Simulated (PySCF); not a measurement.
## Electronic structure of C$_{4}$H$_{5}$Cl$_{2}$ (SMILES C/C([CH]Cl)=C\Cl) (doublet) in real space

```yaml
atoms:
  - { symbol: C, position_ang: [-0.9658, -0.9361, 0.0778] }
  - { symbol: C, position_ang: [0.1427, 0.0747, -0.0152] }
  - { symbol: C, position_ang: [1.4304, -0.3866, -0.1822] }
  - { symbol: Cl, position_ang: [2.7843, 0.6408, -0.3064] }
  - { symbol: C, position_ang: [-0.1521, 1.4197, 0.0657] }
  - { symbol: Cl, position_ang: [-1.7428, 1.9860, 0.2628] }
  - { symbol: H, position_ang: [-1.4901, -0.8276, 1.0251] }
  - { symbol: H, position_ang: [-0.5775, -1.9471, 0.0043] }
  - { symbol: H, position_ang: [-1.6857, -0.7735, -0.7217] }
  - { symbol: H, position_ang: [1.6622, -1.4354, -0.2457] }
  - { symbol: H, position_ang: [0.6000, 2.1878, 0.0095] }
```

Geometry: GFN2-xTB.

Computed with UKS B3LYP, pcH-1 on C Cl H, non-relativistic, mean-field spin-orbit, GIAO (PySCF 2.14.0, density-fitted response routines).

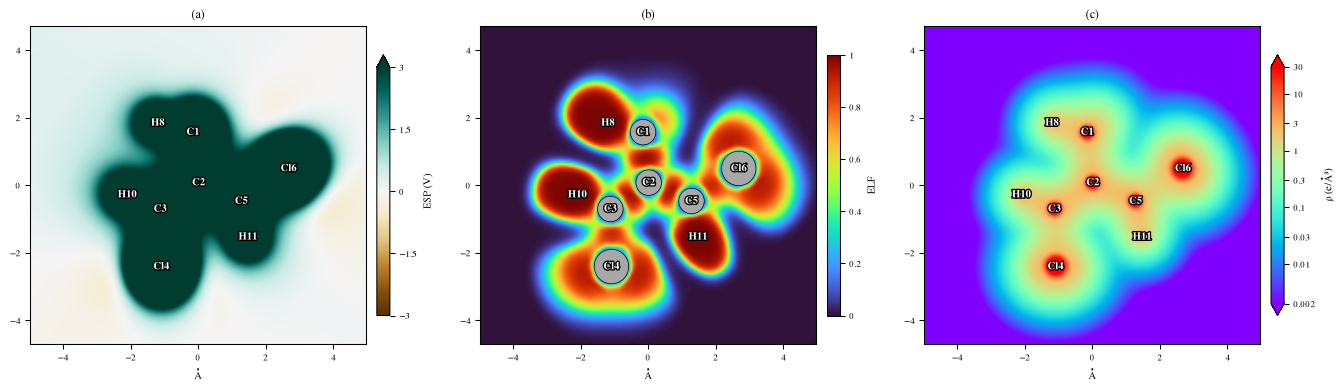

Figure 1. (a) electrostatic potential; (b) electron localisation function; (c) total electron density on the plane of atoms C1, C2 and C3. Grey discs cover the atomic cores in the ELF map.

Describe what can be read from this map.

Answer.
- The section cuts through C, Cl and H sites.
- C–C (1.38 Å): the density is about 2.1 e/Å³ at the midpoint; the ELF peaks at about 0.95 between the atoms: localised, covalent bonding.
- C–Cl (1.70 Å): ρ at the midpoint is about 1.5 e/Å³; the ELF peaks at about 0.90 between the atoms: localised, covalent bonding.
- C–H (1.08 Å): ρ at the midpoint is about 2.1 e/Å³; the ELF climbs to about 1 towards the hydrogen, as it does in any bond to H (a covalent bond by its length).
- C–C (1.50 Å): ρ is about 1.7 e/Å³ halfway; the ELF peaks at about 0.95 between the atoms: localised, covalent bonding.
- The ELF also peaks beside Cl4 and Cl6, away from the bonds: non-bonding electrons, paired or unpaired.
- In this plane, outside the dense part of the molecule, the potential is most negative (−0.4 V) near Cl6.

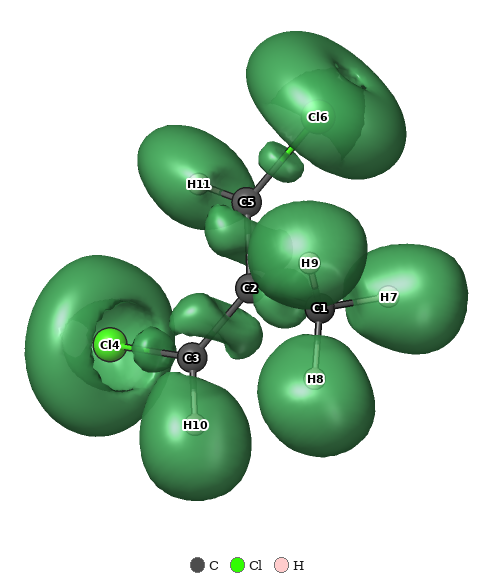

Figure 2. Isosurface of the ELF at 0.8 (green), seen at an oblique angle. Only the valence region is drawn (cores and ρ < 0.01 e/Å³ removed).

What do the ELF domains correspond to?

Answer. The ELF exceeds this value in three regions between bonded C–C atoms (shared pairs), two regions between bonded C–Cl atoms (shared pairs), five regions around hydrogen nuclei and two rings or bowls of non-bonding electrons around Cl.

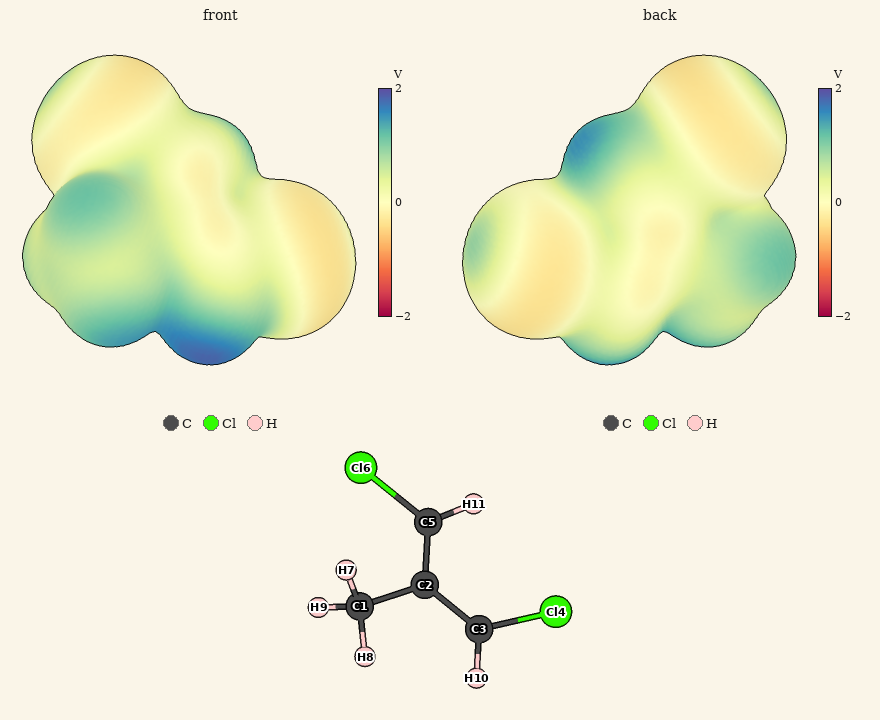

Figure 3. The electrostatic potential painted on the density surface at 0.004 e/bohr³, seen from the front and from behind; the colour scale runs from red (negative) to blue (positive). The bare structure is drawn below in the same view.

Describe the electrostatic potential map.

Answer. The most negative region (about −0.3 V, or −7 kcal/mol for a unit charge) lies over Cl4 and Cl6, the most positive (about +1.8 V, or +42 kcal/mol for a unit charge) over H10. Cl4 shows a σ-hole: about +0.9 V, or +21 kcal/mol for a unit charge at the tip opposite its bond, against about +0.1 V on its flanks. Cl6 shows a σ-hole: about +0.9 V, or +21 kcal/mol for a unit charge at the tip opposite its bond, against about −0.1 V on its flanks.

Timing: the PySCF run behind this (11 atoms in its input) took 53 s of wall time on one thread of Arm Neoverse V2, with a peak memory of 0.75 GiB. The host was shared with other jobs, which can slow a run.
